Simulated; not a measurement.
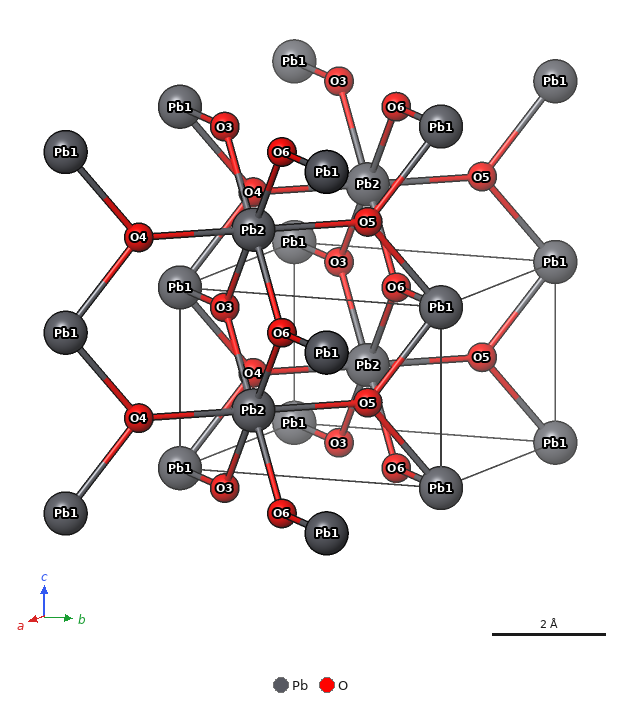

Fig. 1: The structure (ball-and-stick view of the cell of the calculation, repeated 2 × 1 × 2, seen slightly off an axis; atoms are numbered from 1 in the order of the input). Near neighbours in the crystal (not all of them lie inside the picture): Pb has 6 O at 2.14 to 2.18 Å; O has 3 Pb at 2.14 to 2.18 Å.

**PbO₂: single-point calculation**

The run: single-point calculation of PbO₂ (6 atoms in the cell). Method and program: DFT, PBE, plane waves, PAW, spin-polarised.

The structure was built on a prototype by a generator; it need not be a known phase. Figures and captions count atoms from 1; the log counts them from 0 in places.

The input
```yaml
crystal:
  lattice:
    - [5.0567235523, 0.0, 0.0]
    - [0.0, 5.0567235523, 0.0]
    - [0.0, 0.0, 3.2565555144]
  atoms:
    - { symbol: Pb, position: [0.0, 0.0, 0.0] }
    - { symbol: Pb, position: [0.5, 0.5, 0.5] }
    - { symbol: O, position: [0.30496, 0.30496, 0.0] }
    - { symbol: O, position: [0.80496, 0.19504, 0.5] }
    - { symbol: O, position: [0.19504, 0.80496, 0.5] }
    - { symbol: O, position: [0.69504, 0.69504, 0.0] }
basis:
  ecutwfc: 420
  ecutrho_ratio: 6
kpoints:
  mp_grid: { grid: [6, 6, 10] }
hamiltonian:
  xc: pbe
scf:
  occupations: { method: gaussian, width: 0.05 }
output:
  forces: true
  stress: true
magnetization:
  spin_polarized: true
```

Run as:
```bash
dft run input.yaml --threads 8 --pin off --max-ram 15360MiB --backend cpu --events-out ev --progress --plain --runs-dir out
```

What the program printed
```
Engine: dft, x86_64-unknown-linux-gnu
Pseudopotentials: kind: paw
Pseudopotential: Pb, paw, valence charge 14, recommended cutoff 420 eV (normal), Pb.paw
Pseudopotential: O, paw, valence charge 6, recommended cutoff 420 eV (normal), O.paw
Functional definition: PBE
  parameter kappa = 0.804
  parameter beta = 0.06672455060314922
  exchange = pbe_x(kappa = kappa, mu = beta*pi^2/3)
  correlation = pbe_c(beta = beta)
Crystal: 6 atoms, lattice volume = 83.272 Å³
Basis set: ecut = 420 eV, 1623 PW (Γ), exchange–correlation on 90×90×54 points (8 copies of the dense FFT grid, shifted against one another)
Bands: 32, of which v1, the nominal top of the filled ones, is band 26 counted from 1 (25 counted from 0)
Symmetry: 16 space group operations
Space group: P42/mnm (ITA 136), of the structure as read, at distance tolerance 4.4e-5 Å
k-points: 60 of 360
Non-local potential: Pb, projectors of the file, l = 0: 2, l = 1: 2, l = 2: 2, l = 3: 2
Non-local potential: O, projectors of the file, l = 0: 2, l = 1: 2, l = 2: 1
PAW form: soft (Blöchl's): semilocal exchange-correlation on the pseudo side does not see the compensation charge
PAW one-centre angular grid: Pb, 590 points (default); XC on 64 Gauss nodes
PAW one-centre angular grid: O, 110 points (default); XC on 64 Gauss nodes
Initial density: superposition of atomic densities (chi_scale 0.1, normalization cell, long waves kept (reshape's long-wave potential 0.00 eV rms))
Initial wavefunctions: pseudopotential atomic-orbital guess
Functional: x = pbe(κ = 0.804, μ = 0.2195149727645171), c = pbe(β = 0.06672455060314922)
SCF iter   1: F=—  HF=-26078.454188 eV  |F-HF|=—  |Δ(HF+E_count)|=         —  Δρ=4.30e-2 (↑4.30e-2 ↓4.30e-2)  dr2=5.05e0  dr2_m=0.00e0  M=0.000 μB ∫|m|=0.000 μB  β_m=0.30  ethr=3.10e-3  ⟨swp⟩=6.5  Hψ=8438  notcnv=0  defer=2
preconditioner: auto → Resta (q_TF=auto, 2.522 Å⁻¹)  ε∞=4.1  [insulator: Δε(μ)=0.183 eV  Ē_g=16.769 eV  σ=0.050 eV  W_gap=0.99  n_scr=22 (ndim 8)  ℏωp=29.3 eV  f_vac=0.002  D(μ)=0.00/eV (n_scr^D=0)  ε∞_Penn≈4.1]
spin=Collinear: Resta preconditioning applied to the charge; magnetization (m = ρ↑ − ρ↓) channel mixes plain (no charge-response kernel on spin).
SCF iter   2: F=—  HF=-26077.507456 eV  |F-HF|=—  |Δ(HF+E_count)|=   9.47e-1  Δρ=2.55e-2 (↑2.55e-2 ↓2.55e-2)  dr2=1.48e0  dr2_m=0.00e0  M=0.000 μB ∫|m|=0.000 μB  β_m=0.46  ethr=3.10e-3  ⟨swp⟩=2.2  Hψ=3253  notcnv=0  defer=105
SCF iter   3: F=—  HF=-26076.479953 eV  |F-HF|=—  |Δ(HF+E_count)|=    1.03e0  Δρ=1.53e-2 (↑1.16e-2 ↓1.53e-2)  dr2=1.36e-1  dr2_m=9.09e-2  M=0.704 μB ∫|m|=0.717 μB  ethr=2.84e-3  ⟨swp⟩=2.7  Hψ=3047  notcnv=0  defer=105
Mixer restart at iter 3: flushing history
SCF iter   4: F=—  HF=-26077.176448 eV  |F-HF|=—  |Δ(HF+E_count)|=         —  Δρ=1.36e-2 (↑1.36e-2 ↓1.30e-2)  dr2=1.61e-1  dr2_m=6.73e-2  M=0.007 μB ∫|m|=0.108 μB  β_m=0.46  ethr=2.61e-4  ⟨swp⟩=5.5  Hψ=8856  notcnv=0  defer=193
SCF iter   5: F=—  HF=-26077.185004 eV  |F-HF|=—  |Δ(HF+E_count)|=   8.56e-3  Δρ=8.12e-3 (↑8.12e-3 ↓7.57e-3)  dr2=6.01e-2  dr2_m=2.32e-2  M=0.006 μB ∫|m|=0.074 μB  β_m=0.73  ethr=2.61e-4  ⟨swp⟩=2.0  Hψ=4660  notcnv=0  defer=192
SCF iter   6: F=—  HF=-26077.200628 eV  |F-HF|=—  |Δ(HF+E_count)|=   1.56e-2  Δρ=8.29e-4 (↑8.29e-4 ↓7.80e-4)  dr2=1.29e-3  dr2_m=1.15e-4  M=0.000 μB ∫|m|=0.011 μB  β_m=0.87  ethr=1.16e-4  ⟨swp⟩=2.7  Hψ=7009  notcnv=0  defer=192
Mixer restart at iter 6: flushing history
SCF iter   7: F=—  HF=-26077.202331 eV  |F-HF|=—  |Δ(HF+E_count)|=         —  Δρ=2.75e-4 (↑2.75e-4 ↓2.75e-4)  dr2=2.01e-4  dr2_m=0.00e0  M=0.000 μB ∫|m|=0.000 μB  β_m=0.87  ethr=2.48e-6  ⟨swp⟩=8.8  Hψ=7408  notcnv=0  defer=91
SCF iter   8: F=—  HF=-26077.202363 eV  |F-HF|=—  |Δ(HF+E_count)|=   3.27e-5  Δρ=2.48e-4 (↑2.48e-4 ↓2.48e-4)  dr2=1.55e-4  dr2_m=0.00e0  M=0.000 μB ∫|m|=0.000 μB  β_m=0.68  ethr=3.87e-7  ⟨swp⟩=2.0  Hψ=3940  notcnv=0  defer=92
SCF iter   9: F=—  HF=-26077.202321 eV  |F-HF|=—  |Δ(HF+E_count)|=   4.27e-5  Δρ=3.35e-5 (↑3.35e-5 ↓3.35e-5)  dr2=4.90e-6  dr2_m=0.00e0  M=0.000 μB ∫|m|=0.000 μB  β_m=0.84  ethr=2.98e-7  ⟨swp⟩=2.3  Hψ=2998  notcnv=0  defer=92
SCF iter  10: F=—  HF=-26077.202328 eV  |F-HF|=—  |Δ(HF+E_count)|=   7.28e-6  Δρ=7.03e-6 (↑7.03e-6 ↓7.03e-6)  dr2=2.38e-7  dr2_m=0.00e0  M=0.000 μB ∫|m|=0.000 μB  β_m=0.92  ethr=9.43e-9  ⟨swp⟩=2.8  Hψ=3666  notcnv=0  defer=92
SCF iter  11: F=-26077.202328 eV  HF=-26077.202328 eV  |F-HF|=2.91e-11  |Δ(HF+E_count)|=   1.93e-7  Δρ=1.95e-6 (↑1.95e-6 ↓1.95e-6)  dr2=8.50e-9  dr2_m=0.00e0  M=0.000 μB ∫|m|=0.000 μB  ethr=1.92e-10  ⟨swp⟩=5.2  Hψ=6543  notcnv=0
SCF 1 converged in 11 iterations: F = -26077.202328 eV  dr2 = 8.50e-9
  greatest PAW one-centre occupation: 0.988 electrons in one spin orbital (limit 2), on the Pb atom at site 1 (counted from 0), in its partial waves of l = 2
```

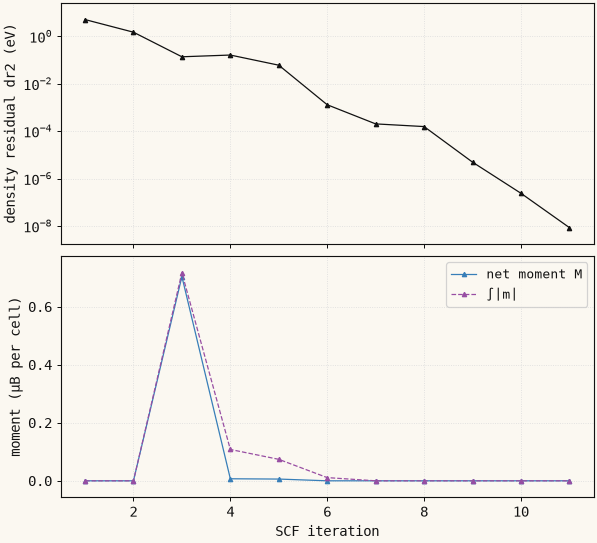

Fig. 2: Convergence of the self-consistent field: density residual dr2 and magnetic moment against the SCF iteration. The residual falls almost steadily, with no more than small rises. The net moment starts and ends at 0.0 μB per cell, with excursions between 0.0 and 0.7 on the way, and ∫|m| falls to zero.

```
SCF converged after 11 iterations
Magnetization: 0.0000 μB (26.0000 up, 26.0000 down)
Absolute magnetization: 0.0000 μB (∫|ρ↑−ρ↓|)
Spin contamination: 0.0000 ħ² per cell (⟨S²⟩ above its minimum at these occupations)
Per-site moments (μB) at R_I (Å): [(0.0, 0.8843983926743448), (0.0, 0.8843983926743448), (0.0, 0.8843983926743448), (0.0, 0.8843983926743448), (0.0, 0.8843983926743448), (0.0, 0.8843983926743448)]
Free energy (F): -26077.202328 eV
Harris-Foulkes:  -26077.202328 eV  (|F-HF|=2.91e-11)
Internal energy: -26077.202180 eV  (E = F + TS)
E sigma→0 (E₀):  -26077.202254 eV
Entropy (-TS):   -0.000148 eV (-0.025 meV/atom)
Fermi energy:    8.247245 eV
--- Per-component energies (eV) ---
  E_band       = -74.172757
  E_kinetic    = 1286.130045
  E_local      = -3439.337693  (includes V_loc(G=0)·N_el)
  E_nonlocal   = 905.136272
  E_hartree    = 1329.274886
  E_xc         = -727.415393
  E_vxc        = -631.293488  (∫ρ·V_xc dr)
  E_paw        = -21469.875604  (= ΣΔE_a)
  E_vpaw       = -853.362452  (= ΣTr[D̂ρ^β])
  E_aug_tail   = 0.002065  (compensation charges beyond the density's cutoff)
  E_ewald      = -3961.116758
  E_smearing   = -0.000148  (= −TS)
  E_closure    = -0.000000  (closes the sum)
  Σ components = -26077.202328   (vs F -26077.202328, Δ=0.00e0)
--- Forces (eV/Å), atoms counted from 1 ---
  atom   1  Pb     0.00000000    -0.00000000     0.00000000
  atom   2  Pb     0.00000000     0.00000000     0.00000000
  atom   3  O      0.02600792     0.02600792     0.00000000
  atom   4  O      0.02600792    -0.02600792     0.00000000
  atom   5  O     -0.02600792     0.02600792     0.00000000
  atom   6  O     -0.02600792    -0.02600792     0.00000000
  max |Σ_I F_I| component: 3.47e-18 eV/Å
--- Stress (GPa, compression-positive) ---
        7.583295       0.000000       0.000000
        0.000000       7.583295       0.000000
        0.000000       0.000000      16.991592
  P = ⅓ Tr σ = 10.7194 GPa (107.194 kbar)
```

Key numbers

```csv
quantity,value
outcome,converged
space group (tolerance 0.01 Å),P4₂/mnm (136)
electrons treated,52
free energy,−26077.2023 eV
Fermi energy,8.247 eV
net moment of the cell,0.00 μB
integrated absolute moment,0.00 μB
pressure,10.72 GPa
largest force (length of the vector),0.037 eV/Å
hardware,"8 threads of AMD EPYC (Zen 5), 32 GiB of memory available, shared host"
wall time,0.93 s (CPU time 5.8 s)
peak memory,0.67 GiB
```

Notes

Settings chosen away from the usual ones: basis.ecutrho_ratio = 6, magnetization = {"spin_polarized": true}. Warnings of the run: spin is on but no starting moments are given; the state was not tested for a lower one. Spin–orbit coupling is left out, which matters for Pb.
